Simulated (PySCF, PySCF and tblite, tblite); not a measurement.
# 2-methylpyrrolidine (C₅H₁₁N): a scan of pseudorotation, part 4 of 4

PySCF and tblite. Atoms count from 0. The steps go on from the part before.

## Step 18: Couplings, coordinate held at 287.9: B3LYP/6-31G*+pcJ-1

Job settings and geometry (Å):

```
{"job": {"kind": "j", "xc": "B3LYP", "basis": {"default": "6-31G*", "H": "pcJ-1"}, "nuclei": ["H"], "every": 4, "pop": false}, "charge": 0, "multiplicity": 1}
C      2.098613     0.063824     0.327282
C      0.722576     0.199421    -0.301232
C     -0.120882    -1.084948    -0.250674
C     -1.535220    -0.551202    -0.469615
C     -1.490346     0.874348     0.128874
N     -0.087239     1.212794     0.370243
H      2.600709     1.027877     0.336588
H      2.014938    -0.295200     1.352237
H      2.703801    -0.641019    -0.237352
H      0.827922     0.514052    -1.348179
H      0.177632    -1.813696    -1.001505
H     -0.029826    -1.543008     0.736906
H     -1.757477    -0.503811    -1.535499
H     -2.292250    -1.169435     0.010366
H     -2.068595     0.945648     1.052025
H     -1.903730     1.598062    -0.580868
H      0.110156     1.177397     1.365589
```

The program printed:

```text
coarse grid: 13312 points
cycle   1  E = -251.8980780967  dE =  5.828e-01  |g| = 4.801e-01  |ddm| = 3.293e+00
cycle   2  E = -251.8748640717  dE =  2.321e-02  |g| = 5.787e-01  |ddm| = 1.121e+00
cycle   3  E = -251.9605560090  dE = -8.569e-02  |g| = 5.929e-02  |ddm| = 6.344e-01
cycle   4  E = -251.9611808610  dE = -6.249e-04  |g| = 2.467e-02  |ddm| = 7.264e-02
cycle   5  E = -251.9613124347  dE = -1.316e-04  |g| = 6.617e-03  |ddm| = 2.748e-02
cycle   6  E = -251.9613217398  dE = -9.305e-06  |g| = 1.556e-03  |ddm| = 7.364e-03
final grid: 126128 points
cycle   7  E = -251.9147108213  dE = -4.844e-05  |g| = 7.951e-03  |ddm| = 2.991e-02
cycle   8  E = -251.9147013225  dE =  9.499e-06  |g| = 1.004e-02  |ddm| = 1.694e-02
cycle   9  E = -251.9147274986  dE = -2.618e-05  |g| = 4.423e-04  |ddm| = 9.761e-03
cycle  10  E = -251.9147275348  dE = -3.617e-08  |g| = 1.986e-04  |ddm| = 5.704e-04
cycle  11  E = -251.9147275441  dE = -9.353e-09  |g| = 3.758e-05  |ddm| = 1.785e-04
cycle  12  E = -251.9147275444  dE = -3.368e-10  |g| = 3.405e-06  |ddm| = 3.484e-05
converged SCF energy = -251.9147275444

Indirect spin-spin couplings (Hz)
  i      j    bonds     total        FC       PSO       DSO        SD
  6 H    7 H    2    -12.869   -12.402     2.064    -2.531         -
  6 H    8 H    2    -14.284   -13.771     2.152    -2.665         -
  6 H    9 H    3      3.161     3.244     0.252    -0.335         -
  6 H   10 H    4     -1.000    -0.526     1.088    -1.563         -
  6 H   11 H    4     -0.455    -0.013     1.035    -1.477         -
  6 H   12 H    5     -0.353    -0.015     0.824    -1.162         -
  6 H   14 H    5     -0.288     0.031     0.793    -1.112         -
  6 H   15 H    5     -0.278     0.005     0.673    -0.956         -
  7 H    8 H    2    -13.935   -13.463     2.064    -2.535         -
  7 H    9 H    3     11.612    12.519     1.841    -2.749         -
  7 H   10 H    4     -0.440    -0.176     0.568    -0.832         -
  7 H   11 H    4      0.203    -0.331    -1.208     1.741         -
  7 H   12 H    5     -0.175     0.213     0.935    -1.324         -
  7 H   13 H    5     -0.299    -0.073     0.521    -0.747         -
  7 H   14 H    5     -0.215    -0.049     0.334    -0.500         -
  7 H   15 H    5     -0.211     0.203     0.974    -1.387         -
  7 H   16 H    4      0.316    -0.297    -1.338     1.952         -
  8 H    9 H    3      3.576     3.588     0.174    -0.186         -
  8 H   10 H    4      0.203     0.021    -0.473     0.655         -
  8 H   11 H    4     -0.308    -0.241     0.128    -0.195         -
  8 H   12 H    5     -0.241    -0.001     0.599    -0.839         -
  8 H   13 H    5     -0.174     0.147     0.819    -1.141         -
  8 H   14 H    5     -0.323     0.084     0.973    -1.380         -
  8 H   16 H    4     -0.841    -0.336     1.169    -1.673         -
  9 H   10 H    3      4.456     4.326    -0.043     0.173         -
  9 H   11 H    3     10.177    11.067     1.751    -2.642         -
  9 H   13 H    4     -0.771    -0.197     1.288    -1.862         -
  9 H   14 H    4     -1.342    -0.671     1.428    -2.099         -
  9 H   16 H    3     12.778    13.830     2.252    -3.304         -
 10 H   11 H    2    -12.088   -11.785     1.797    -2.100         -
 10 H   12 H    3      8.328     8.222    -0.080     0.186         -
 10 H   13 H    3      0.093     0.513     0.868    -1.288         -
 10 H   14 H    4     -1.268    -0.663     1.355    -1.961         -
 10 H   15 H    4     -0.798    -0.311     1.116    -1.603         -
 10 H   16 H    4     -1.175    -0.493     1.412    -2.094         -
 11 H   12 H    3     12.162    13.026     1.729    -2.592         -
 11 H   13 H    3      9.359     9.257    -0.111     0.212         -
 11 H   14 H    4     -0.323    -0.219     0.120    -0.224         -
 11 H   15 H    4     -1.126    -0.502     1.394    -2.018         -
 12 H   13 H    2    -12.932   -12.577     1.919    -2.274         -
 12 H   14 H    3      7.294     8.060     1.497    -2.264         -
 12 H   15 H    3     12.109    11.867    -0.354     0.595         -
 12 H   16 H    4     -1.184    -0.457     1.633    -2.359         -
 13 H   14 H    3     10.483    10.299    -0.195     0.380         -
 13 H   15 H    3      2.264     2.827     1.183    -1.746         -
 13 H   16 H    4     -0.570    -0.138     0.783    -1.216         -
 14 H   15 H    2    -12.485   -12.109     1.768    -2.144         -
 14 H   16 H    3     12.658    12.353    -0.361     0.666         -
 15 H   16 H    3      8.334     9.272     1.971    -2.909         -
```

Run time: 27 s. Hardware: 1 thread of Intel Xeon Platinum 8488C, shared host; peak memory 0.91 GiB.

In short: HOMO -5.86 eV, LUMO 1.21 eV; dipole 1.17 D.

## Step 19: The scan in numbers

Job settings and geometry (Å):

```
{"job": {"smiles": "CC1CCCN1", "charge": 0, "mult": 1, "motion": "pseudorotation", "what": "5-membered ring", "atoms": [1, 2, 3, 4, 5], "ring": [1, 2, 3, 4, 5], "study": "scan", "drives": [{"terms": [["phase", [1, 2, 3, 4, 5], 1]], "values": [0, 18, 36, 54, 72, 90, 108, 126, 144, 162, 180, 198, 216, 234, 252, 270, 288, 306, 324, 342], "periodic": true}], "seed": 587, "jobs": [{"kind": "nmr", "xc": "PBE0", "basis": "pcSseg-1", "every": 2}, {"kind": "j", "xc": "B3LYP", "basis": {"default": "6-31G*", "H": "pcJ-1"}, "nuclei": ["H"], "every": 4}], "xc": "PBE0", "basis": "pcSseg-1", "kind": "scan"}, "charge": 0, "multiplicity": 1}
C      2.068795     0.043108     0.427559
C      0.736342     0.263430    -0.268310
C     -0.091424    -1.035978    -0.452249
C     -1.549624    -0.603639    -0.229194
C     -1.453041     0.924506    -0.035521
N     -0.116493     1.192256     0.464683
H      2.580536     0.993024     0.559463
H      1.917826    -0.408877     1.406787
H      2.698851    -0.615862    -0.164752
H      0.913035     0.716991    -1.252050
H      0.062082    -1.459813    -1.443018
H      0.212898    -1.780751     0.284114
H     -2.192529    -0.859992    -1.068900
H     -1.959785    -1.071109     0.666915
H     -2.210412     1.320001     0.640465
H     -1.550195     1.429487    -1.001582
H     -0.073860     0.965249     1.455682
```

The program printed:

```text
coordinate    xTB      DFT (kcal/mol)
     0.00    0.802    0.768
    17.90    0.793        -
    35.90    1.029    0.891
    54.00    1.209        -
    72.00    1.147    1.082
    90.00    1.049        -
   108.00    1.109    1.224
   126.00    1.169        -
   144.10    1.087    1.321
   162.10    0.868        -
   180.10    0.539    0.868
   198.10    0.213        -
   216.00    0.021    0.209
   234.00    0.000        -
   251.90    0.124    0.000
   269.90    0.423        -
   287.90    0.838    0.490
   305.90    1.137        -
   324.00    1.186    0.953
   342.10    1.003        -
```

Shieldings (ppm) of atoms that vary much, hydrogens weighed ten times:

| coordinate (°) | DFT energy (kcal/mol) | N5 | H6 | H9 | C4 | H7 |
| --- | --- | --- | --- | --- | --- | --- |
| 0.0 | 0.77 | 201.7 | 30.54 | 28.09 | 137.0 | 30.97 |
| 35.9 | 0.89 | 197.6 | 31.03 | 28.07 | 139.1 | 30.50 |
| 72.0 | 1.08 | 200.4 | 31.15 | 28.15 | 140.6 | 30.42 |
| 108.0 | 1.22 | 206.3 | 30.97 | 28.14 | 139.7 | 30.70 |
| 144.1 | 1.32 | 207.1 | 30.75 | 28.11 | 135.2 | 30.96 |
| 180.1 | 0.87 | 195.3 | 30.37 | 28.28 | 132.7 | 31.14 |
| 216.0 | 0.21 | 186.3 | 30.06 | 28.66 | 133.4 | 31.17 |
| 251.9 | 0.00 | 187.4 | 29.99 | 29.01 | 135.2 | 31.17 |
| 287.9 | 0.49 | 198.8 | 30.07 | 28.89 | 136.8 | 31.21 |
| 324.0 | 0.95 | 208.4 | 30.21 | 28.37 | 135.9 | 31.22 |

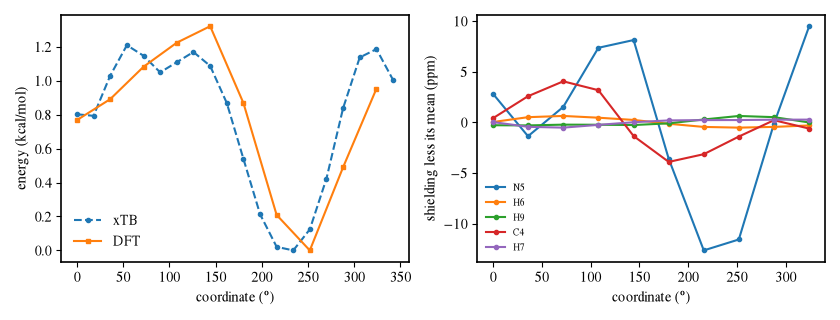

Energy and shieldings along the coordinate.

Couplings (Hz) that vary most among those listed at every point:

| coordinate (°) | H15–H16 | H10–H13 | H9–H16 | H11–H12 | H13–H15 | H12–H14 |
| --- | --- | --- | --- | --- | --- | --- |
| 0.0 | -0.5 | 0.2 | 0.6 | 12.7 | 0.2 | 11.4 |
| 72.0 | -0.5 | 8.0 | -0.2 | 1.7 | 2.4 | 6.8 |
| 144.1 | 7.3 | 13.2 | 1.3 | 0.2 | 12.0 | 0.1 |
| 216.0 | 14.5 | 7.7 | 12.7 | 2.0 | 11.3 | 0.1 |
| 287.9 | 8.3 | 0.1 | 12.8 | 12.2 | 2.3 | 7.3 |

## Step 20: What came out

The summary covers parts 1 to 4.

| quantity | value |
| --- | --- |
| energy range along the scan | DFT 1.32, xTB 1.21 kcal/mol |
| range of σ(N5) | 186.3 to 208.4 ppm |

What this shows: The coupling H15–H16 swings from -0.5 to 14.5 Hz along the coordinate. The DFT energy changes by 1.32 kcal/mol over the points computed, against kT of 0.59 kcal/mol at 298 K.
